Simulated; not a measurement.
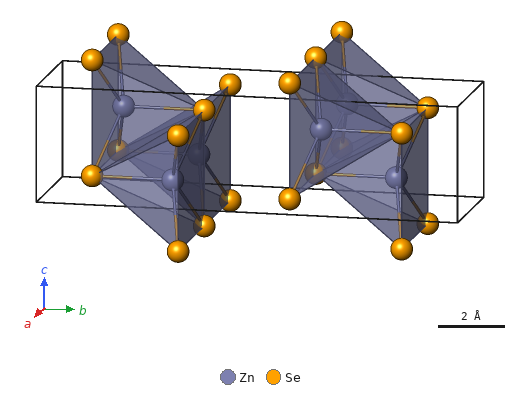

Fig. 1: The input geometry (polyhedral view of the cell 2 times as large as that of the calculation, set on its symmetry axes, seen slightly off an axis; polyhedra are completed across the faces of the cell). An atom can appear more than once, as a periodic image.

# Run report: ZnSe, geometry relaxation (part 1 of 2)

ZnSe (4 atoms in the cell), computed with DFT, r2SCAN+rVV10, plane waves, PAW, no spin polarisation.

The structure was built on a prototype by a generator. The geometry comes from this level: PBEsol.

Input:
```yaml
crystal:
  lattice:
    - [1.8053209871, -6.5492461134, 0.0]
    - [1.8053209871, 6.5492461134, 0.0]
    - [0.0, 0.0, 3.60540912]
  atoms:
    - { symbol: Zn, position: [0.3238406161, 0.6761593839, 0.75] }
    - { symbol: Zn, position: [0.6761593839, 0.3238406161, 0.25] }
    - { symbol: Se, position: [0.8674656452, 0.1325343548, 0.25] }
    - { symbol: Se, position: [0.1325343548, 0.8674656452, 0.75] }
kpoints:
  mp_grid: { grid: [6, 6, 6] }
hamiltonian:
  xc: r2scan
  dispersion: rvv10
scf:
  occupations: { method: fermi_dirac, width: 0.03 }
relax:
  f_tol: 0.01
  cell: {}
  max_steps: 120
```

Run on 2 threads of AMD EPYC (Zen 3), 32 GiB of memory available, shared host.

Launched with:
```bash
dft run input.yaml --threads 2 --pin off --max-ram 2211MiB --backend cpu --events-out ev --progress --plain --runs-dir out
```

The program's output:
```
Engine: dft, x86_64-unknown-linux-gnu
Pseudopotentials: kind: paw
Pseudopotential: Zn, paw, valence charge 12, recommended cutoff 500 eV (meta_gga), Zn.paw
Pseudopotential: Se, paw, valence charge 16, recommended cutoff 500 eV (meta_gga), Se.paw
Functional definition: r2SCAN+rVV10
  parameter k0 = 0.174
  parameter k1 = 0.065
  parameter a1 = 4.9479
  exchange = r2scan_x(k0 = k0, k1 = k1, a1 = a1)
  correlation = r2scan_c + rvv10(11.95, 0.0093)
Crystal: 4 atoms, lattice volume = 85.257 Å³
Basis set: ecut = 500 eV, 2185 PW (Γ), exchange–correlation on 240×240×120 points (64 copies of the dense FFT grid, shifted against one another)
Bands: 34, of which v1, the nominal top of the filled ones, is band 28 counted from 1 (27 counted from 0)
Symmetry: 8 space group operations
Space group: Cmcm (ITA 63), of the structure as read, at distance tolerance 4.4e-5 Å
k-points: 52 of 216
Non-local potential: Zn, projectors of the file, l = 0: 2, l = 1: 2, l = 2: 3, l = 3: 1
Non-local potential: Se, projectors of the file, l = 0: 2, l = 1: 2, l = 2: 3, l = 3: 1
PAW form: soft (Blöchl's): semilocal exchange-correlation on the pseudo side does not see the compensation charge
rVV10 density: all electrons in the spheres
PAW frozen core: Zn, regenerated for the run's functional (the file was generated under x = pbe(κ = 0.804, μ = 0.2195149727645171), c = pbe(β = 0.06672455060314922))
PAW frozen core: Se, regenerated for the run's functional (the file was generated under x = pbe(κ = 0.804, μ = 0.2195149727645171), c = pbe(β = 0.06672455060314922))
PAW one-centre angular grid: Zn, 590 points (default); XC on 261 of its mesh's 2673 points in the sphere
PAW one-centre angular grid: Se, 590 points (default); XC on 160 Gauss nodes
Initial density: superposition of atomic densities (neutral atoms: chi_scale 0, normalization atom), corrected by the library's trained network
Initial wavefunctions: pseudopotential atomic-orbital guess
Functional: x = r2scan, c = r2scan + rvv10(b = 11.95, C = 0.0093); τ floored in thin density (d = 2e-4 eV/Å³)
SCF iter   1: F=—  HF=-17604.654947 eV  |F-HF|=—  |Δ(HF+E_count)|=         —  Δρ=1.59e-2  dr2=1.13e-1  dr2_τ=1.02e-2  ethr=1.77e-3  ⟨swp⟩=6.2  Hψ=7762  notcnv=0
preconditioner: auto → Resta (q_TF=auto, 2.544 Å⁻¹)  ε∞=5.2  [insulator: Δε(μ)=0.327 eV  Ē_g=11.764 eV  σ=0.030 eV  W_gap=0.99  n_scr=26 (ndim 8)  ℏωp=24.1 eV  f_vac=0.119  D(μ)=0.02/eV (n_scr^D=0)  ε∞_Penn≈5.2]
SCF iter   2: F=—  HF=-17604.662414 eV  |F-HF|=—  |Δ(HF+E_count)|=   7.47e-3  Δρ=4.02e-3  dr2=1.75e-2  dr2_τ=4.96e-4  ethr=2.01e-4  ⟨swp⟩=2.2  Hψ=3277  notcnv=0  defer=81
SCF iter   3: F=—  HF=-17604.661222 eV  |F-HF|=—  |Δ(HF+E_count)|=   1.19e-3  Δρ=3.95e-3  dr2=8.70e-3  dr2_τ=5.55e-5  ethr=3.13e-5  ⟨swp⟩=2.0  Hψ=2750  notcnv=0  defer=81
SCF iter   4: F=—  HF=-17604.660389 eV  |F-HF|=—  |Δ(HF+E_count)|=   8.34e-4  Δρ=5.68e-4  dr2=2.33e-4  dr2_τ=8.48e-6  ethr=1.55e-5  ⟨swp⟩=2.0  Hψ=2750  notcnv=0  defer=81
SCF iter   5: F=—  HF=-17604.660471 eV  |F-HF|=—  |Δ(HF+E_count)|=   8.28e-5  Δρ=3.15e-4  dr2=6.56e-5  dr2_τ=1.62e-6  ethr=4.17e-7  ⟨swp⟩=2.0  Hψ=3143  notcnv=0  defer=81
SCF iter   6: F=—  HF=-17604.660565 eV  |F-HF|=—  |Δ(HF+E_count)|=   9.33e-5  Δρ=6.40e-5  dr2=4.69e-6  dr2_τ=4.30e-8  ethr=1.17e-7  ⟨swp⟩=2.1  Hψ=2424  notcnv=0  defer=81
SCF iter   7: F=—  HF=-17604.660567 eV  |F-HF|=—  |Δ(HF+E_count)|=   2.25e-6  Δρ=1.52e-5  dr2=2.77e-7  dr2_τ=3.13e-9  ethr=8.38e-9  ⟨swp⟩=2.0  Hψ=2586  notcnv=0  defer=81
SCF iter   8: F=-17604.660567 eV  HF=-17604.660567 eV  |F-HF|=4.26e-9  |Δ(HF+E_count)|=   1.14e-7  Δρ=5.09e-6  dr2=3.03e-8  dr2_τ=8.31e-10  ethr=1.79e-10  ⟨swp⟩=4.4  Hψ=5945  notcnv=0
SCF 1 converged in 8 iterations: F = -17604.660567 eV  dr2 = 3.03e-8
  greatest PAW one-centre occupation: 1.000 electrons in one spin orbital (limit 2), on the Se atom at site 3 (counted from 0), in its partial waves of l = 2
relax step   1: F+E_penalty+E_count = -17604.66056708 eV  Δ(F+E_penalty+E_count) = +0.000e0 eV  max|allowed force component| = 6.997e-2 eV/Å  Δτ_max = 0.0000 Å  P = +0.644 GPa  Ω = 85.257 Å³  (8 SCF iters, dr2 threshold 1.00e-7 eV, accepted)
Crystal: 4 atoms, lattice volume = 85.737 Å³
Basis set: ecut = 500 eV, 2197 PW (Γ), exchange–correlation on 240×240×120 points (64 copies of the dense FFT grid, shifted against one another)
rVV10 density: all electrons in the spheres
Initial density: handed on by an earlier stage of this run
Initial wavefunctions: those handed on with the density
iter 1 solved again at ethr=3.96e-5 eV; its pass at ethr=3.10e-3 eV (dr2=2.22e-2 eV) is discarded
SCF iter   1: F=—  HF=-17604.640841 eV  |F-HF|=—  |Δ(HF+E_count)|=         —  Δρ=5.69e-3  dr2=2.17e-2  dr2_τ=2.19e-2  ethr=3.96e-5  ⟨swp⟩=1.9  Hψ=8788  notcnv=0
automatic band count: iteration 1 solves 33 bands in place of 34: the levels show a gap, and the empty bands left out lie too high to hold charge; the band table lists the bands solved (type scf.n_extra_bands for more)
preconditioner: auto → Resta (q_TF=auto, 2.541 Å⁻¹)  ε∞=5.7  [insulator: Δε(μ)=0.292 eV  Ē_g=11.117 eV  σ=0.030 eV  W_gap=0.98  n_scr=26 (ndim 8)  ℏωp=24.1 eV  f_vac=0.114  D(μ)=0.05/eV (n_scr^D=0)  ε∞_Penn≈5.7]
SCF iter   2: F=—  HF=-17604.668170 eV  |F-HF|=—  |Δ(HF+E_count)|=   2.73e-2  Δρ=2.68e-3  dr2=2.23e-3  dr2_τ=9.91e-5  ethr=3.88e-5  ⟨swp⟩=3.1  Hψ=3070  notcnv=0
SCF iter   3: F=—  HF=-17604.668360 eV  |F-HF|=—  |Δ(HF+E_count)|=   1.90e-4  Δρ=7.03e-4  dr2=2.04e-4  dr2_τ=4.49e-6  ethr=3.99e-6  ⟨swp⟩=2.0  Hψ=2808  notcnv=0
SCF iter   4: F=—  HF=-17604.668570 eV  |F-HF|=—  |Δ(HF+E_count)|=   2.11e-4  Δρ=1.65e-4  dr2=3.66e-5  dr2_τ=4.47e-7  ethr=3.64e-7  ⟨swp⟩=2.0  Hψ=2827  notcnv=0
SCF iter   5: F=—  HF=-17604.668574 eV  |F-HF|=—  |Δ(HF+E_count)|=   3.72e-6  Δρ=9.27e-5  dr2=7.86e-6  dr2_τ=9.78e-8  ethr=6.54e-8  ⟨swp⟩=2.0  Hψ=3172  notcnv=0
SCF iter   6: F=—  HF=-17604.668572 eV  |F-HF|=—  |Δ(HF+E_count)|=   2.39e-6  Δρ=4.02e-5  dr2=1.56e-6  dr2_τ=1.45e-8  ethr=1.40e-8  ⟨swp⟩=2.0  Hψ=3172  notcnv=0
SCF iter   7: F=—  HF=-17604.668572 eV  |F-HF|=—  |Δ(HF+E_count)|=   5.36e-7  Δρ=1.83e-5  dr2=2.34e-7  dr2_τ=8.27e-9  ethr=7.14e-10  ⟨swp⟩=5.0  Hψ=7275  notcnv=0
SCF iter   8: F=-17604.668572 eV  HF=-17604.668572 eV  |F-HF|=6.05e-9  |Δ(HF+E_count)|=   9.31e-8  Δρ=4.03e-6  dr2=1.29e-8  dr2_τ=2.12e-10  ethr=4.17e-10  ⟨swp⟩=4.9  Hψ=6718  notcnv=0
SCF 2 converged in 8 iterations: F = -17604.668572 eV  dr2 = 1.29e-8
relax step   2: F+E_penalty+E_count = -17604.66857215 eV  Δ(F+E_penalty+E_count) = -8.005e-3 eV  max|allowed force component| = 1.424e-2 eV/Å  Δτ_max = 0.0358 Å  P = -0.264 GPa  Ω = 85.737 Å³  energy of the carried Pulay correction = -7.842e-5 eV  (8 SCF iters, dr2 threshold 4.00e-7 eV, accepted)
Crystal: 4 atoms, lattice volume = 85.115 Å³
Basis set: ecut = 500 eV, 2177 PW (Γ), exchange–correlation on 240×240×120 points (64 copies of the dense FFT grid, shifted against one another)
rVV10 density: all electrons in the spheres
iter 1 solved again at ethr=2.98e-6 eV; its pass at ethr=3.10e-3 eV (dr2=1.67e-3 eV) is discarded
SCF iter   1: F=—  HF=-17604.664326 eV  |F-HF|=—  |Δ(HF+E_count)|=         —  Δρ=1.93e-3  dr2=1.67e-3  dr2_τ=2.91e-3  ethr=2.98e-6  ⟨swp⟩=2.0  Hψ=9777  notcnv=0
automatic band count: iteration 1 solves 33 bands in place of 34: the levels show a gap, and the empty bands left out lie too high to hold charge; the band table lists the bands solved (type scf.n_extra_bands for more)
preconditioner: auto → Resta (q_TF=auto, 2.544 Å⁻¹)  ε∞=5.7  [insulator: Δε(μ)=0.303 eV  Ē_g=11.140 eV  σ=0.030 eV  W_gap=0.99  n_scr=26 (ndim 8)  ℏωp=24.1 eV  f_vac=0.105  D(μ)=0.03/eV (n_scr^D=0)  ε∞_Penn≈5.7]
SCF iter   2: F=—  HF=-17604.669690 eV  |F-HF|=—  |Δ(HF+E_count)|=   5.36e-3  Δρ=9.36e-4  dr2=3.09e-4  dr2_τ=1.16e-5  ethr=2.98e-6  ⟨swp⟩=2.1  Hψ=2915  notcnv=0
SCF iter   3: F=—  HF=-17604.669765 eV  |F-HF|=—  |Δ(HF+E_count)|=   7.41e-5  Δρ=2.52e-4  dr2=3.92e-5  dr2_τ=1.18e-6  ethr=5.51e-7  ⟨swp⟩=2.0  Hψ=2558  notcnv=0
SCF iter   4: F=—  HF=-17604.669784 eV  |F-HF|=—  |Δ(HF+E_count)|=   1.99e-5  Δρ=1.19e-4  dr2=9.62e-6  dr2_τ=1.45e-7  ethr=7.00e-8  ⟨swp⟩=2.0  Hψ=3137  notcnv=0
SCF iter   5: F=—  HF=-17604.669783 eV  |F-HF|=—  |Δ(HF+E_count)|=   1.72e-6  Δρ=3.91e-5  dr2=2.40e-6  dr2_τ=2.75e-8  ethr=1.72e-8  ⟨swp⟩=2.0  Hψ=2547  notcnv=0
SCF iter   6: F=-17604.669782 eV  HF=-17604.669783 eV  |F-HF|=1.48e-7  |Δ(HF+E_count)|=   4.89e-8  Δρ=1.58e-5  dr2=3.04e-7  dr2_τ=3.33e-9  ethr=7.14e-10  ⟨swp⟩=3.9  Hψ=8000  notcnv=0
SCF 3 converged in 6 iterations: F = -17604.669782 eV  dr2 = 3.04e-7
relax step   3: F+E_penalty+E_count = -17604.66978247 eV  Δ(F+E_penalty+E_count) = -1.210e-3 eV  max|allowed force component| = 2.107e-2 eV/Å  Δτ_max = 0.0115 Å  P = -0.202 GPa  Ω = 85.115 Å³  energy of the carried Pulay correction = +2.323e-5 eV  (6 SCF iters, dr2 threshold 4.00e-7 eV, accepted)
Crystal: 4 atoms, lattice volume = 84.832 Å³
Basis set: ecut = 500 eV, 2169 PW (Γ), exchange–correlation on 240×240×120 points (64 copies of the dense FFT grid, shifted against one another)
rVV10 density: all electrons in the spheres
iter 1 solved again at ethr=1.62e-7 eV; its pass at ethr=3.10e-3 eV (dr2=9.10e-5 eV) is discarded
SCF iter   1: F=—  HF=-17604.669893 eV  |F-HF|=—  |Δ(HF+E_count)|=         —  Δρ=2.23e-4  dr2=9.20e-5  dr2_τ=7.68e-5  ethr=1.62e-7  ⟨swp⟩=3.0  Hψ=9083  notcnv=0
automatic band count: iteration 1 solves 33 bands in place of 34: the levels show a gap, and the empty bands left out lie too high to hold charge; the band table lists the bands solved (type scf.n_extra_bands for more)
preconditioner: auto → Resta (q_TF=auto, 2.546 Å⁻¹)  ε∞=5.7  [insulator: Δε(μ)=0.336 eV  Ē_g=11.145 eV  σ=0.030 eV  W_gap=0.99  n_scr=26 (ndim 8)  ℏωp=24.2 eV  f_vac=0.104  D(μ)=0.02/eV (n_scr^D=0)  ε∞_Penn≈5.7]
SCF iter   2: F=—  HF=-17604.670141 eV  |F-HF|=—  |Δ(HF+E_count)|=   2.49e-4  Δρ=1.23e-4  dr2=1.42e-5  dr2_τ=4.16e-7  ethr=1.62e-7  ⟨swp⟩=2.0  Hψ=2656  notcnv=0
SCF iter   3: F=—  HF=-17604.670141 eV  |F-HF|=—  |Δ(HF+E_count)|=   1.06e-7  Δρ=6.26e-5  dr2=4.25e-6  dr2_τ=7.40e-8  ethr=2.53e-8  ⟨swp⟩=2.9  Hψ=3149  notcnv=0
SCF iter   4: F=—  HF=-17604.670142 eV  |F-HF|=—  |Δ(HF+E_count)|=   4.30e-7  Δρ=3.36e-5  dr2=6.67e-7  dr2_τ=1.03e-8  ethr=7.59e-9  ⟨swp⟩=2.0  Hψ=2636  notcnv=0
SCF iter   5: F=-17604.670142 eV  HF=-17604.670142 eV  |F-HF|=2.22e-8  |Δ(HF+E_count)|=   1.29e-7  Δρ=9.54e-6  dr2=1.07e-7  dr2_τ=1.91e-9  ethr=7.14e-10  ⟨swp⟩=5.0  Hψ=7256  notcnv=0
SCF 4 converged in 5 iterations: F = -17604.670142 eV  dr2 = 1.07e-7
relax step   4: F+E_penalty+E_count = -17604.67014159 eV  Δ(F+E_penalty+E_count) = -3.591e-4 eV  max|allowed force component| = 9.042e-3 eV/Å  Δτ_max = 0.0018 Å  P = -0.020 GPa  Ω = 84.832 Å³  energy of the carried Pulay correction = +6.983e-5 eV  (5 SCF iters, dr2 threshold 4.00e-7 eV, accepted)
rVV10 density: all electrons in the spheres
Initial wavefunctions: pseudopotential atomic-orbital guess (no wavefunctions were taken with the density)
iter 1 solved again at ethr=9.90e-8 eV; its pass at ethr=3.10e-3 eV (dr2=5.55e-5 eV) is discarded
SCF iter   1: F=—  HF=-17604.670029 eV  |F-HF|=—  |Δ(HF+E_count)|=         —  Δρ=6.00e-5  dr2=2.07e-7  dr2_τ=1.85e-7  ethr=9.90e-8  ⟨swp⟩=2.9  Hψ=11962  notcnv=0
preconditioner: auto → Resta (q_TF=auto, 2.546 Å⁻¹)  ε∞=5.3  [insulator: Δε(μ)=0.340 eV  Ē_g=11.600 eV  σ=0.030 eV  W_gap=0.99  n_scr=26 (ndim 8)  ℏωp=24.2 eV  f_vac=0.104  D(μ)=0.02/eV (n_scr^D=0)  ε∞_Penn≈5.3]
SCF iter   2: F=—  HF=-17604.670095 eV  |F-HF|=—  |Δ(HF+E_count)|=   6.63e-5  Δρ=3.18e-5  dr2=1.02e-7  dr2_τ=2.74e-7  ethr=3.70e-10  ⟨swp⟩=2.0  Hψ=3071  notcnv=0
SCF iter   3: F=—  HF=-17604.670099 eV  |F-HF|=—  |Δ(HF+E_count)|=   3.80e-6  Δρ=8.04e-6  dr2=2.14e-8  dr2_τ=1.32e-8  ethr=1.82e-10  ⟨swp⟩=2.0  Hψ=2708  notcnv=0
SCF iter   4: F=—  HF=-17604.670099 eV  |F-HF|=—  |Δ(HF+E_count)|=   1.71e-7  Δρ=2.62e-6  dr2=3.44e-9  dr2_τ=1.53e-9  ethr=3.83e-11  ⟨swp⟩=2.0  Hψ=2704  notcnv=0
SCF iter   5: F=—  HF=-17604.670099 eV  |F-HF|=—  |Δ(HF+E_count)|=   1.98e-8  Δρ=4.22e-7  dr2=1.74e-10  dr2_τ=2.37e-11  ethr=6.14e-12  ⟨swp⟩=2.0  Hψ=2708  notcnv=0
SCF iter   6: F=-17604.670099 eV  HF=-17604.670099 eV  |F-HF|=2.91e-11  |Δ(HF+E_count)|=  1.86e-10  Δρ=1.54e-7  dr2=1.32e-11  dr2_τ=2.04e-12  ethr=1.00e-12  ⟨swp⟩=4.7  Hψ=6796  notcnv=0
SCF 5 converged in 6 iterations: F = -17604.670099 eV  dr2 = 1.32e-11
relax step   5: F+E_penalty+E_count = -17604.67009931 eV  Δ(F+E_penalty+E_count) = +4.229e-5 eV  max|allowed force component| = 8.894e-3 eV/Å  Δτ_max = 0.0000 Å  P = -0.021 GPa  Ω = 84.832 Å³  stress off target by 4.32e-2 GPa  SCF on the basis re-selected at this cell (its energy is not comparable with the rows above)  (6 SCF iters)
```

Run time: the r2SCAN+rVV10 relaxation behind this (4 atoms in its input) took 67 s of wall time on 2 threads of AMD EPYC 7R43 (Zen 3). The machine was shared, so the time is rough. The program was a development build.
